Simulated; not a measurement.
**Scatterers in a linear Ga chain**

Which defect blocks the current most, and in which spin?

Method: DFT PBE, plane waves, PAW; relaxation of a chain's period, in the first sound run; inputs show where later runs differ.

### Step 1. The structure

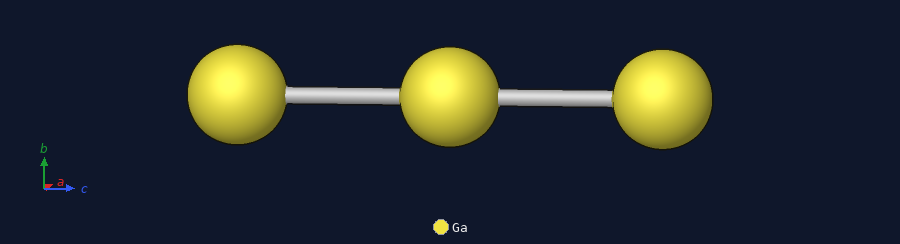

The starting structure, seen from the side, with the c axis across the page (gallium yellow). 1×1×2 cells are drawn. Some periodic images of atoms are drawn too.

The cell holds 1 atom: 1 Ga. Cell: a = 7.500 Å, b = 7.500 Å, c = 2.269 Å, α = 90.0°, β = 90.0°, γ = 90.0°. Vacuum lies along a and b. The structure's axis is c.

### Step 2. The relaxed wire

Band widths follow the bond lengths, so the chain is relaxed first. The atoms and the third cell vector are free; the box across stays fixed as vacuum. Moments are seeded so that a magnetic state can form if it lies lower. A Fermi-Dirac smearing is set since the result may be a metal. The pressure printed is a third of the stress's trace over the whole box, vacuum included; only the stress along the axis is relaxed.

input.yaml

```yaml
crystal:
  lattice:
    - [7.5, 0.0, 0.0]
    - [0.0, 7.5, 0.0]
    - [0.0, 0.0, 2.2692]
  atoms:
    - { symbol: Ga, position: [0.5, 0.5, 0.0], spin: 0.5 }
magnetization:
  spin_polarized: true
kpoints:
  mp_grid: { grid: [1, 1, 36] }
scf:
  occupations: { method: fermi_dirac, width: 0.05 }
hamiltonian:
  xc: pbe
relax:
  cell: { fix: [a, b, alpha, beta, gamma] }
  max_steps: 60
```

The run is started by

```sh
$ dft run input.yaml --threads 4 --pin off --max-ram 8192MiB --backend cpu --events-out ev --progress --plain --runs-dir out
```

Numbers of over 12 decimals in the logs are rounded to 6 here.

What it wrote:

```text
Engine: dft, aarch64-unknown-linux-gnu
Pseudopotentials: kind: paw
Pseudopotential: Ga, paw, valence charge 13, recommended cutoff 420 eV (normal), Ga.paw
Functional definition: PBE
  parameter kappa = 0.804
  parameter beta = 0.066725
  exchange = pbe_x(kappa = kappa, mu = beta*pi^2/3)
  correlation = pbe_c(beta = beta)
Crystal: 1 atoms, lattice volume = 127.643 Å³
Basis set: ecut = 420 eV, 2511 PW (Γ), exchange–correlation on 108×108×32 points (8 copies of the dense FFT grid, shifted against one another)
Bands: 11, of which v1, the nominal top of the filled ones, is band 7 counted from 1 (6 counted from 0)
Symmetry: 16 space group operations
Space group: P4/mmm (ITA 123), of the structure as read, at distance tolerance 5.0e-5 Å
Magnetic group: BNS 123.339 (UNI 999), of the structure as read, at distance tolerance 5.0e-5 Å
k-points: 19 of 36
Non-local potential: Ga, projectors of the file, l = 0: 2, l = 1: 2, l = 2: 3, l = 3: 1
PAW form: soft (Blöchl's): semilocal exchange-correlation on the pseudo side does not see the compensation charge
PAW one-centre angular grid: Ga, 590 points (default); XC on 64 Gauss nodes
Initial density: superposition of atomic densities (neutral atoms: chi_scale 0, normalization atom)
Starting moments: Σ|m| = 0.5 μB on 1 of 1 site
Initial wavefunctions: pseudopotential atomic-orbital guess
Functional: x = pbe(κ = 0.804, μ = 0.219515), c = pbe(β = 0.066725)
iter 1 solved again at ethr=2.26e-3 eV; its pass at ethr=3.10e-3 eV (dr2=2.94e-1 eV) is discarded
SCF iter   1: F=—  HF=-3781.716980 eV  |F-HF|=—  |Δ(HF+E_count)|=         —  Δρ=2.24e-2 (↑2.24e-2 ↓2.13e-2)  dr2=2.97e-1  dr2_m=4.98e-1  M=0.063 μB ∫|m|=0.063 μB  β_m=0.30  ethr=2.26e-3  ⟨swp⟩=1.0  Hψ=3324  notcnv=0
preconditioner: auto → LDOS  [metal: Δε(μ)=0.090 eV  Ē_g=17.417 eV  σ=0.050 eV  W_gap=0.42  n_scr=12 (ndim 8)  ℏωp=11.9 eV  f_vac=0.641  D(μ)=1.11/eV (n_scr^D=8)]
spin=Collinear: LDOS preconditioning applied to the charge; magnetization (m = ρ↑ − ρ↓) channel mixes plain (no charge-response kernel on spin).
SCF iter   2: F=—  HF=-3781.688644 eV  |F-HF|=—  |Δ(HF+E_count)|=   2.83e-2  Δρ=1.57e-2 (↑1.52e-2 ↓1.57e-2)  dr2=1.58e-1  dr2_m=2.49e-1  M=0.049 μB ∫|m|=0.049 μB  β_m=0.30  ethr=2.26e-3  ⟨swp⟩=1.9  Hψ=511  notcnv=0
preconditioner: auto → none  [insulator: Δε(μ)=0.114 eV  Ē_g=17.500 eV  σ=0.050 eV  W_gap=0.51  n_scr=12 (ndim 8)  ℏωp=11.9 eV  f_vac=0.646  D(μ)=1.01/eV (n_scr^D=8)  ε∞_Penn≈1.5]
SCF iter   3: F=—  HF=-3781.648552 eV  |F-HF|=—  |Δ(HF+E_count)|=   4.01e-2  Δρ=1.09e-2 (↑9.82e-3 ↓1.09e-2)  dr2=5.43e-3  dr2_m=1.24e-1  M=0.038 μB ∫|m|=0.038 μB  β_m=0.30  ethr=1.21e-3  ⟨swp⟩=2.1  Hψ=687  notcnv=0
SCF iter   4: F=—  HF=-3781.659190 eV  |F-HF|=—  |Δ(HF+E_count)|=   1.06e-2  Δρ=7.36e-3 (↑7.28e-3 ↓7.36e-3)  dr2=1.42e-3  dr2_m=6.20e-2  M=0.031 μB ∫|m|=0.031 μB  β_m=0.30  ethr=4.18e-5  ⟨swp⟩=2.3  Hψ=914  notcnv=0
SCF iter   5: F=—  HF=-3781.664716 eV  |F-HF|=—  |Δ(HF+E_count)|=   5.53e-3  Δρ=5.16e-3 (↑5.13e-3 ↓5.16e-3)  dr2=4.16e-5  dr2_m=3.10e-2  M=0.025 μB ∫|m|=0.025 μB  β_m=0.30  ethr=1.09e-5  ⟨swp⟩=2.5  Hψ=735  notcnv=0
SCF iter   6: F=—  HF=-3781.666261 eV  |F-HF|=—  |Δ(HF+E_count)|=   1.54e-3  Δρ=3.66e-3 (↑3.61e-3 ↓3.66e-3)  dr2=6.04e-6  dr2_m=1.55e-2  M=0.020 μB ∫|m|=0.020 μB  β_m=0.30  ethr=3.20e-7  ⟨swp⟩=2.2  Hψ=792  notcnv=0
SCF iter   7: F=—  HF=-3781.667042 eV  |F-HF|=—  |Δ(HF+E_count)|=   7.81e-4  Δρ=2.57e-3 (↑2.57e-3 ↓2.57e-3)  dr2=8.40e-8  dr2_m=7.73e-3  M=0.017 μB ∫|m|=0.017 μB  β_m=0.30  ethr=4.65e-8  ⟨swp⟩=2.0  Hψ=670  notcnv=0
Mixer restart at iter 7: flushing history
spin-set hold released at iteration 7 (site moments contracting): the magnetisation degrees of freedom join the quasi-Newton model from the next iteration; the mixer history was flushed
SCF iter   8: F=—  HF=-3781.667452 eV  |F-HF|=—  |Δ(HF+E_count)|=   4.10e-4  Δρ=1.82e-3 (↑1.82e-3 ↓1.82e-3)  dr2=3.40e-8  dr2_m=3.86e-3  M=0.014 μB ∫|m|=0.014 μB  β_m=0.65  ethr=6.46e-10  ⟨swp⟩=3.1  Hψ=832  notcnv=0
SCF iter   9: F=—  HF=-3781.667929 eV  |F-HF|=—  |Δ(HF+E_count)|=   4.78e-4  Δρ=4.43e-5 (↑4.43e-5 ↓4.40e-5)  dr2=9.91e-10  dr2_m=2.28e-6  M=0.004 μB ∫|m|=0.005 μB  β_m=0.82  ethr=2.62e-10  ⟨swp⟩=3.3  Hψ=955  notcnv=0
SCF iter  10: F=—  HF=-3781.667944 eV  |F-HF|=—  |Δ(HF+E_count)|=   1.42e-5  Δρ=2.43e-5 (↑2.39e-5 ↓2.43e-5)  dr2=2.09e-9  dr2_m=6.81e-7  M=0.002 μB ∫|m|=0.003 μB  β_m=0.91  ethr=7.62e-12  ⟨swp⟩=4.9  Hψ=1380  notcnv=0
SCF iter  11: F=—  HF=-3781.667948 eV  |F-HF|=—  |Δ(HF+E_count)|=   4.61e-6  Δρ=7.17e-6 (↑7.17e-6 ↓6.07e-6)  dr2=1.87e-8  dr2_m=4.45e-8  M=0.001 μB ∫|m|=0.001 μB  β_m=0.96  ethr=7.62e-12  ⟨swp⟩=4.9  Hψ=1374  notcnv=0
SCF iter  12: F=—  HF=-3781.667948 eV  |F-HF|=—  |Δ(HF+E_count)|=   3.40e-7  Δρ=5.01e-6 (↑4.16e-6 ↓5.01e-6)  dr2=5.59e-8  dr2_m=3.29e-9  M=0.000 μB ∫|m|=0.000 μB  β_m=0.72  ethr=7.62e-12  ⟨swp⟩=4.1  Hψ=1305  notcnv=0
SCF iter  13: F=—  HF=-3781.667948 eV  |F-HF|=—  |Δ(HF+E_count)|=   3.52e-8  Δρ=1.15e-7 (↑1.12e-7 ↓1.15e-7)  dr2=1.24e-13  dr2_m=1.50e-11  M=-0.000 μB ∫|m|=0.000 μB  β_m=0.86  ethr=7.62e-12  ⟨swp⟩=3.9  Hψ=1160  notcnv=0
SCF iter  14: F=-3781.667948 eV  HF=-3781.667948 eV  |F-HF|=3.64e-12  |Δ(HF+E_count)|=  4.37e-11  Δρ=3.22e-8 (↑3.21e-8 ↓3.22e-8)  dr2=2.62e-15  dr2_m=1.21e-12  M=-0.000 μB ∫|m|=0.000 μB  ethr=1.00e-12  ⟨swp⟩=2.0  Hψ=812  notcnv=0
WARN: the starting moments were not kept: the SCF closed with an absolute magnetisation of 1.4e-6 μB, where they sum to 0.5 μB in size (1 site). That is at most 0.1 of that sum. Measured as dr2_m measures the in/out step, that magnetisation stands 1.7e-13 eV from none, at or under the dr2_threshold of 1.0e-7 eV: it is no larger than a step whose dr2_m would equal this threshold. The system may hold no moment; this SC [...]
SCF 1 converged in 14 iterations: F = -3781.667948 eV  dr2 = 2.62e-15
  greatest PAW one-centre occupation: 0.995 electrons in one spin orbital (limit 2), on the Ga atom at site 0 (counted from 0), in its partial waves of l = 2
relax step   1: F+E_penalty+E_count = -3781.66794845 eV  Δ(F+E_penalty+E_count) = +0.000e0 eV  max|allowed force component| = 0.000e0 eV/Å  Δτ_max = 0.0000 Å  P = +0.323 GPa  Ω = 127.643 Å³  fix = [a, b, alpha, beta, gamma]  reactions: a +0.197, b +0.197 GPa  (14 SCF iters, dr2 threshold 1.00e-7 eV, accepted)
Crystal: 1 atoms, lattice volume = 128.224 Å³
Initial density: handed on by an earlier stage of this run
Starting moments: Σ|m| = 0.5 μB on 1 of 1 site; this step starts from the density that it was given
Initial wavefunctions: those handed on with the density
[...]
iter 4 did not close the SCF: its close was put off for a magnetic moment that had not settled (scf_convergence_deferred on its scf_iter line)
SCF iter   4: F=-3781.669894 eV  HF=-3781.669894 eV  |F-HF|=1.54e-8  |Δ(HF+E_count)|=   1.51e-7  Δρ=4.88e-6 (↑4.27e-6 ↓4.88e-6)  dr2=1.14e-8  dr2_m=1.66e-8  M=-0.000 μB ∫|m|=0.000 μB  β_m=0.53  ethr=7.69e-10  ⟨swp⟩=4.0  Hψ=1326  notcnv=0
iter 5 did not close the SCF: its close was put off for a magnetic moment that had not settled (scf_convergence_deferred on its scf_iter line)
SCF iter   5: F=-3781.669894 eV  HF=-3781.669894 eV  |F-HF|=3.68e-10  |Δ(HF+E_count)|=   4.64e-9  Δρ=1.32e-6 (↑1.27e-6 ↓1.32e-6)  dr2=1.43e-9  dr2_m=1.10e-9  M=-0.000 μB ∫|m|=0.000 μB  β_m=0.75  ethr=8.81e-11  ⟨swp⟩=1.5  Hψ=1240  notcnv=0
iter 6 did not close the SCF: its close was put off for a magnetic moment that had not settled (scf_convergence_deferred on its scf_iter line)
SCF iter   6: F=-3781.669894 eV  HF=-3781.669894 eV  |F-HF|=1.82e-12  |Δ(HF+E_count)|=   1.50e-9  Δρ=2.28e-7 (↑1.72e-7 ↓2.28e-7)  dr2=1.83e-11  dr2_m=4.02e-11  M=-0.000 μB ∫|m|=0.000 μB  β_m=0.88  ethr=1.10e-11  ⟨swp⟩=1.1  Hψ=1226  notcnv=0
SCF iter   7: F=-3781.669894 eV  HF=-3781.669894 eV  |F-HF|=2.77e-11  |Δ(HF+E_count)|=  1.32e-10  Δρ=7.49e-8 (↑7.40e-8 ↓7.49e-8)  dr2=1.81e-13  dr2_m=6.51e-12  M=-0.000 μB ∫|m|=0.000 μB  ethr=1.00e-12  ⟨swp⟩=1.0  Hψ=1224  notcnv=0
the starting moments were not kept: the SCF closed with an absolute magnetisation of 8.5e-6 μB, where they sum to 0.5 μB in size (1 site). That is at most 0.1 of that sum. Measured as dr2_m measures the in/out step, that magnetisation stands 5.6e-12 eV from none, at or under the dr2_threshold of 1.0e-7 eV: it is no larger than a step whose dr2_m would equal this threshold.
SCF 3 converged in 7 iterations: F = -3781.669894 eV  dr2 = 1.81e-13
relax step   3: F+E_penalty+E_count = -3781.66989449 eV  Δ(F+E_penalty+E_count) = -4.418e-4 eV  max|allowed force component| = 0.000e0 eV/Å  Δτ_max = 0.0000 Å  P = +0.142 GPa  Ω = 128.728 Å³  energy of the carried Pulay correction = -3.188e-5 eV  fix = [a, b, alpha, beta, gamma]  reactions: a +0.198, b +0.198 GPa  (7 SCF iters, dr2 threshold 1.00e-7 eV, accepted)
Initial wavefunctions: pseudopotential atomic-orbital guess (no wavefunctions were taken with the density)
iter 1 solved again at ethr=4.13e-7 eV; its pass at ethr=3.10e-3 eV (dr2=5.36e-5 eV) is discarded
SCF iter   1: F=—  HF=-3781.667782 eV  |F-HF|=—  |Δ(HF+E_count)|=         —  Δρ=5.84e-5 (↑5.84e-5 ↓5.84e-5)  dr2=4.42e-7  dr2_m=6.73e-12  M=-0.000 μB ∫|m|=0.000 μB  β_m=0.30  ethr=4.13e-7  ⟨swp⟩=2.7  Hψ=3676  notcnv=0
preconditioner: auto → none  [insulator: Δε(μ)=0.220 eV  Ē_g=17.253 eV  σ=0.050 eV  W_gap=0.80  n_scr=12 (ndim 8)  ℏωp=11.8 eV  f_vac=0.666  D(μ)=0.84/eV (n_scr^D=4)  ε∞_Penn≈1.5]
SCF iter   2: F=—  HF=-3781.668697 eV  |F-HF|=—  |Δ(HF+E_count)|=   9.15e-4  Δρ=4.09e-5 (↑4.09e-5 ↓4.09e-5)  dr2=1.92e-7  dr2_m=4.60e-12  M=-0.000 μB ∫|m|=0.000 μB  β_m=0.50  ethr=3.40e-9  ⟨swp⟩=2.9  Hψ=646  notcnv=0
SCF iter   3: F=—  HF=-3781.669802 eV  |F-HF|=—  |Δ(HF+E_count)|=   1.11e-3  Δρ=1.23e-5 (↑1.23e-5 ↓1.23e-5)  dr2=2.60e-8  dr2_m=1.79e-12  M=-0.000 μB ∫|m|=0.000 μB  β_m=0.52  ethr=1.47e-9  ⟨swp⟩=2.4  Hψ=631  notcnv=0
SCF iter   4: F=—  HF=-3781.669915 eV  |F-HF|=—  |Δ(HF+E_count)|=   1.13e-4  Δρ=2.02e-6 (↑2.02e-6 ↓2.02e-6)  dr2=2.30e-9  dr2_m=6.54e-13  M=-0.000 μB ∫|m|=0.000 μB  β_m=0.55  ethr=2.00e-10  ⟨swp⟩=2.3  Hψ=700  notcnv=0
SCF iter   5: F=—  HF=-3781.669916 eV  |F-HF|=—  |Δ(HF+E_count)|=   7.05e-7  Δρ=4.24e-7 (↑4.23e-7 ↓4.24e-7)  dr2=1.72e-10  dr2_m=3.05e-13  M=-0.000 μB ∫|m|=0.000 μB  β_m=0.57  ethr=1.77e-11  ⟨swp⟩=2.9  Hψ=736  notcnv=0
SCF iter   6: F=—  HF=-3781.669934 eV  |F-HF|=—  |Δ(HF+E_count)|=   1.77e-5  Δρ=2.13e-7 (↑2.05e-7 ↓2.13e-7)  dr2=3.73e-10  dr2_m=1.28e-13  M=-0.000 μB ∫|m|=0.000 μB  β_m=0.57  ethr=1.32e-12  ⟨swp⟩=3.4  Hψ=826  notcnv=0
SCF iter   7: F=—  HF=-3781.669934 eV  |F-HF|=—  |Δ(HF+E_count)|=   2.33e-9  Δρ=1.56e-7 (↑1.49e-7 ↓1.56e-7)  dr2=2.09e-10  dr2_m=9.18e-14  M=-0.000 μB ∫|m|=0.000 μB  β_m=0.78  ethr=1.32e-12  ⟨swp⟩=1.3  Hψ=442  notcnv=0
SCF iter   8: F=-3781.669934 eV  HF=-3781.669934 eV  |F-HF|=1.82e-11  |Δ(HF+E_count)|=   3.24e-9  Δρ=1.06e-8 (↑7.32e-9 ↓1.06e-8)  dr2=1.44e-12  dr2_m=1.07e-14  M=-0.000 μB ∫|m|=0.000 μB  ethr=1.00e-12  ⟨swp⟩=4.0  Hψ=1617  notcnv=0
the starting moments were not kept: the SCF closed with an absolute magnetisation of 3.5e-7 μB, where they sum to 0.5 μB in size (1 site). That is at most 0.1 of that sum. Measured as dr2_m measures the in/out step, that magnetisation stands 9.6e-15 eV from none, at or under the dr2_threshold of 1.0e-11 eV: it is no larger than a step whose dr2_m would equal this threshold.
SCF 4 converged in 8 iterations: F = -3781.669934 eV  dr2 = 1.44e-12
relax step   4: F+E_penalty+E_count = -3781.66993365 eV  Δ(F+E_penalty+E_count) = -3.916e-5 eV  max|allowed force component| = 0.000e0 eV/Å  Δτ_max = 0.0000 Å  P = +0.142 GPa  Ω = 128.728 Å³  fix = [a, b, alpha, beta, gamma]  reactions: a +0.197, b +0.197 GPa  stress off target by 3.04e-2 GPa on what of the cell is left free  SCF on the basis re-selected at this cell (its energy is not comparable with the rows above)  (8 SCF iters)
basis re-selected at this cell: Δ(F+E_penalty+E_count) = -3.916e-5 eV, ΔP = -0.000 GPa vs the last step (what re-selecting the basis moved, of the pressure what is left beyond the Pulay correction that the steps carried, after the strain that the cell walked since its last selection, with what the two solves' SCF thresholds leave and, on support functions, any second-order correction that the steps lacked; it is no measure of the basis error at this ecutwfc). This SCF's stress stands 3.04e-2 GPa from its target on what of the cell is left free (relax.cell.stress_tol is 5.00e-2 GPa) and its largest allowed force component is 0.00e0 eV/Å (relax.f_tol is 1.00e-2 eV/Å): [rest of the remark cut]
SCF converged after 8 iterations
Magnetization: -0.0000 μB (6.5000 up, 6.5000 down)
Absolute magnetization: 0.0000 μB (∫|ρ↑−ρ↓|, with the PAW one-centre terms)
Spin contamination: 0.0000 ħ² per cell (⟨S²⟩ above its minimum at these occupations)
Per-site moments (μB) at R_I (Å): [(-4.379454253534368e-8, 0.944008)]
Free energy (F): -3781.669934 eV
Harris-Foulkes:  -3781.669934 eV  (|F-HF|=1.82e-11)
Internal energy: -3781.662109 eV  (E = F + TS)
E sigma→0 (E₀):  -3781.666021 eV
Entropy (-TS):   -0.007825 eV (-7.825 meV/atom)
Fermi energy:    -2.090901 eV
--- Per-component energies (eV) ---
  E_band       = -190.930837
  E_kinetic    = 114.074010
  E_local      = -3753.791549  (includes V_loc(G=0)·N_el)
  E_nonlocal   = 421.675938
  E_hartree    = 1744.200007
  E_xc         = -67.952488
  E_vxc        = -56.160118  (∫ρ·V_xc dr)
  E_paw        = -1985.232154  (= ΣΔE_a)
  E_vpaw       = -405.129080  (= ΣTr[D̂ρ^β])
  E_aug_tail   = -0.000117  (compensation charges beyond the density's cutoff)
  E_ewald      = -254.635756
  E_smearing   = -0.007825  (= −TS)
  E_closure    = 0.000000  (closes the sum)
  Σ components = -3781.669934   (vs F -3781.669934, Δ=0.00e0)
--- Forces (eV/Å), atoms counted from 1 ---
  atom   1  Ga     0.00000000    -0.00000000     0.00000000
  max |Σ_I F_I| component: 5.68e-29 eV/Å
--- Stress (GPa, compression-positive) ---
        0.197408       0.000000       0.000000
        0.000000       0.197408       0.000000
        0.000000       0.000000       0.030381
  P = ⅓ Tr σ = 0.1417 GPa (1.417 kbar)
--- Relaxed structure (3 steps of the walk, 3 accepted, 1 SCFs on fresh bases) ---
  F+E_penalty+E_count = -3781.66993365 eV   max|allowed force component| = 0.000e0 eV/Å   (the final SCF, on the basis selected at the relaxed cell)
  cell:  # Å, volume = 128.7284 Å³
    - [7.5, 0.0, 0.0]
    - [0.0, 7.5, 0.0]
    - [0.0, 0.0, 2.288504]
  atoms:
    - { symbol: Ga, position: [0.5, 0.5, 0.0] }
```

Run time: 4.7 s. Hardware: 4 threads of Arm Neoverse V1, shared host; peak memory 0.39 GiB.

The steps of the relaxation:

```
step  energy less that of the first step (eV)  largest force component (eV/Å)  pressure (GPa)  volume (Å³)
   1                                   0.0000                          0.0000            0.32       127.64
   2                                  -0.0015                          0.0000            0.22       128.22
   3                                  -0.0019                          0.0000            0.14       128.73
  4*                                  -0.0020                          0.0000            0.14       128.73
```

Relaxation steps marked * repeat the geometry before them on a plane-wave basis chosen anew for their cell, so energy and pressure can jump there.

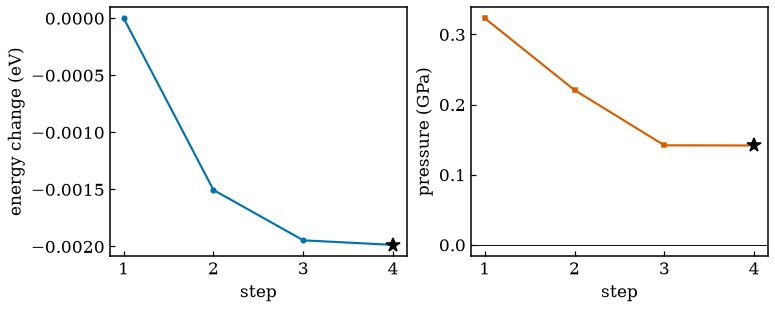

Energy and pressure along the relaxation. Stars mark steps on a basis chosen anew.

```
cell as run  before  after  change
      c (Å)   2.269  2.289  +0.9 %
```

The relaxed structure:

```xyz
1
Lattice="7.5000 0.0000 0.0000 0.0000 7.5000 0.0000 0.0000 0.0000 2.2885" Properties=species:S:1:pos:R:3
Ga    3.7500    3.7500    0.0000
```

Numbers from this step:

```
energy at zero smearing    : -3781.6660 eV
cell length along the wire : 2.289 Å
```

The cell's length comes to 2.289 Å with no moment.

(Continued in part 2 of 5.)

[Logs are printed without paths, hosts, clocks, repeated set-up lines and the standing remarks that a program may print on its own settings, such as how far it seeks lower states.]

[Hosts, paths, dates, database ids (printed as entryN), source tags and the programs' standing remarks are cut or masked in the printed files.]
